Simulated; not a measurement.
# Calculations on SiH2OBrF3

Part 1: Relaxation

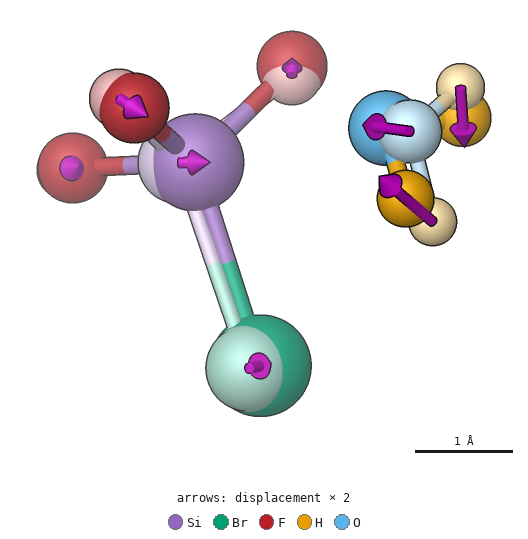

A relaxation of SiH2OBrF3. The starting structure is drawn faded, the final one solid; purple arrows show the displacements, magnified 2 times. The two geometries are superimposed by the best rigid fit.

A ball-and-stick model, seen at a tilt.

The run was meant to prepare an end point of a later path (reaction) calculation, from a guessed geometry; whether the relaxed structure still is that end point isn't judged here.

The calculation used RKS B3LYP-D4/def2-SVP.

Input file:
```yaml
crystal:
  periodic: [false, false, false]
  atoms:
    - { symbol: Si, position_ang: [-0.463019, -0.693837, -0.820882] }
    - { symbol: Br, position_ang: [1.552084, -1.468553, -0.110392] }
    - { symbol: F, position_ang: [-0.838652, -1.504112, -2.147755] }
    - { symbol: F, position_ang: [-0.36834, 0.848987, -1.23413] }
    - { symbol: F, position_ang: [-1.622994, -0.949128, 0.237276] }
    - { symbol: H, position_ang: [1.147652, 0.751485, 1.567413] }
    - { symbol: O, position_ang: [0.252504, 1.121437, 1.542434] }
    - { symbol: H, position_ang: [0.340766, 1.89362, 0.965937] }
basis:
  gaussian: { orbitals: def2-SVP }
hamiltonian:
  xc: b3lyp
  dispersion: d4
relax:
  f_tol: 0.03
  max_steps: 50
```

Run as
```bash
dft run input.yaml --threads 2 --pin off --max-ram 3072MiB --backend cpu --events-out ev --progress --plain --runs-dir out
```

Question: Describe the change and its energy.

Answer: Over 27 accepted moves (28 points after the start) the energy falls by 2.27 kcal/mol. The largest force component goes from 1 to 0.027 eV/Å. The line search rejected the trial step at point 13 of the run, counted from 0. The forces were under the threshold at step 12 (counted from 0), but the run went on from there. The atom that moves furthest after the best rigid fit is H6 (0.55 Å). Largest moves by element: H 0.55 Å, O 0.41 Å, Br 0.23 Å, F 0.22 Å, Si 0.18 Å. Some distances before and after: Si1–O7 3.065 → 2.502 Å, Si1–Br2 2.273 → 2.208 Å, Si1–F3 1.599 → 1.611 Å, Si1–F5 1.591 → 1.599 Å. Among the angles between lasting bonds that change: F3–Si1–F4 106.7° → 102.4°, F3–Si1–F5 107.4° → 103.1°, F4–Si1–F5 111.7° → 115.8°.

Limits of the set-up: the start holds two separate molecules, 2.5 Å apart at their closest, whose relative position is a soft coordinate.

Part 2: Relaxation

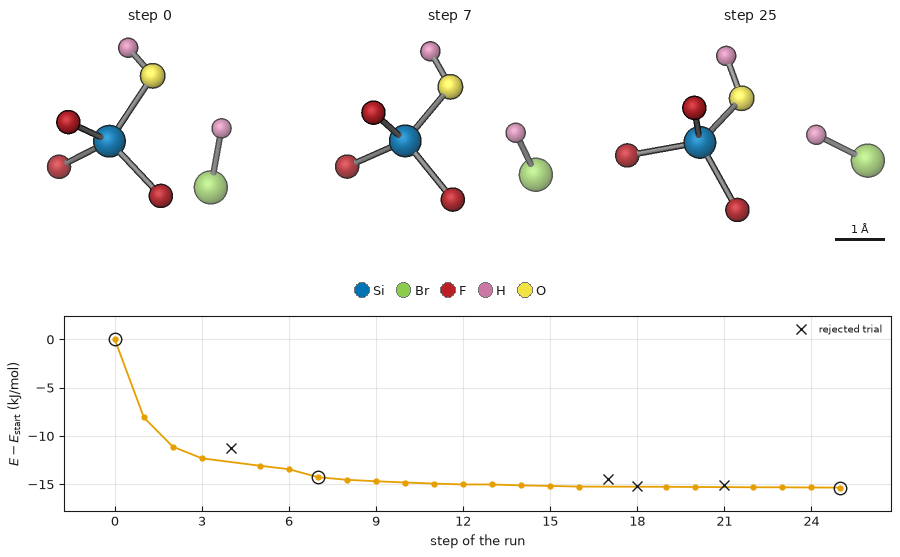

Frames of a relaxation of SiH$_{2}$OBrF$_{3}$, marked on the history of the run. The picture is a ball-and-stick view, seen from a free direction.

The run was meant to prepare an end point of a later path (reaction) calculation, from a guessed geometry; whether the relaxed structure still is that end point isn't judged here.

The calculation used RKS B3LYP-D4/def2-SVP.

Input file:
```yaml
crystal:
  periodic: [false, false, false]
  atoms:
    - { symbol: Si, position_ang: [-0.879741, -0.049782, -0.404482] }
    - { symbol: Br, position_ang: [2.674625, -0.684585, -0.206664] }
    - { symbol: F, position_ang: [-0.555856, -1.59933, -0.550492] }
    - { symbol: F, position_ang: [-0.258567, 0.802786, -1.601131] }
    - { symbol: F, position_ang: [-2.464208, 0.137096, -0.455533] }
    - { symbol: H, position_ang: [1.809191, -0.464886, 0.969027] }
    - { symbol: O, position_ang: [-0.257954, 0.455771, 1.1016] }
    - { symbol: H, position_ang: [-0.06749, 1.402831, 1.147574] }
basis:
  gaussian: { orbitals: def2-SVP }
hamiltonian:
  xc: b3lyp
  dispersion: d4
relax:
  f_tol: 0.03
  max_steps: 50
```

Command:
```bash
dft run input.yaml --threads 2 --pin off --max-ram 3072MiB --backend cpu --events-out ev --progress --plain --runs-dir out
```

Q: Describe the path.

A: The atom that moves furthest after the best rigid fit is Br2 (1.29 Å). Largest moves by element: Br 1.29 Å, F 0.93 Å, O 0.67 Å, H 0.21 Å, Si 0.20 Å. Among the contacts that change: Si1–O7 1.706 → 1.633 Å, Br2–H6 1.476 → 1.436 Å. Among the angles between lasting bonds that change: Si1–O7–H8 113.8° → 121.0°, F3–Si1–F4 111.9° → 109.6°. Among other motions, torsion angles change about Si1–O7 by about 20°. After 21 accepted moves (25 points after the start) the energy has fallen by 15.3 kJ/mol. The largest force component goes from 1.8 to 0.0039 eV/Å. The line search rejected the trial steps at points 4, 17, 18, 21 of the run, counted from 0. The forces were under the threshold at step 15 (counted from 0), but the run went on from there. From step 0 to 7: Br2 moves most (0.62 Å), energy −14.3 kJ/mol. From step 7 to 25: Br2 moves most (0.73 Å), energy −1.08 kJ/mol.

Limits of the set-up: the start holds two separate molecules, 2.3 Å apart at their closest, whose relative position is a soft coordinate.

Part 3: Path

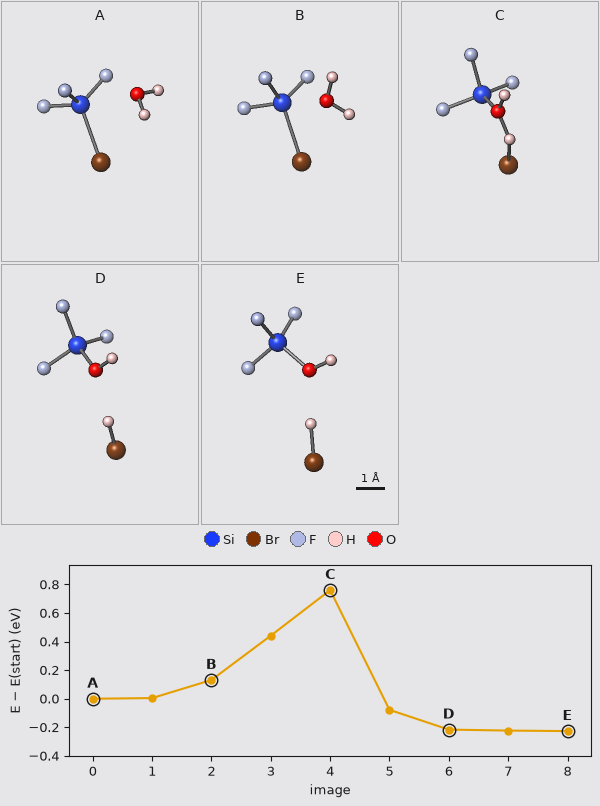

A search for the minimum-energy path of SiH2OBrF3, made up at the start of SiBrF$_{3}$ and H2O by the nudged elastic band. Images are numbered from 0 (start) to 8 (end). Frames A to E are images 0, 2, 4, 6, 8. A ball-and-stick model, seen at a tilt.

Computed with an electronic-structure code, RKS B3LYP-D4/def2-SVP. Run with 7 movable images; climbing image; force threshold 0.05 eV/Å; iteration limit 60; starting path through a guess of the saddle point.

**Describe the mechanism and the energy profile.**

The energy climbs by 0.76 eV to image 4 and then falls by 0.99 eV, so the end point sits at −0.23 eV. Breaking: H–O (0.97 → 1.99 Å), Br–Si (2.21 → 4.52 Å). Forming: Br–H (3.05 → 1.44 Å), O–Si (2.50 → 1.63 Å). The band is converged.

Limits of the set-up: the start holds two separate molecules, 2.5 Å apart at their closest, whose relative position is a soft coordinate.

Wall times: B3LYP-D4/def2-SVP relaxation (2 runs, 8 atoms), 44 to 50 s each; B3LYP-D4/def2-SVP vibrational analysis, 60 s; B3LYP-D4/def2-SVP path search (8 atoms), 4.1 min. They ran on 2 threads of Intel Xeon Platinum 8581C (Emerald Rapids). The times give a sense of scale, and aren't a controlled comparison. The hosts were shared, so the times are rough. The program was a development build.
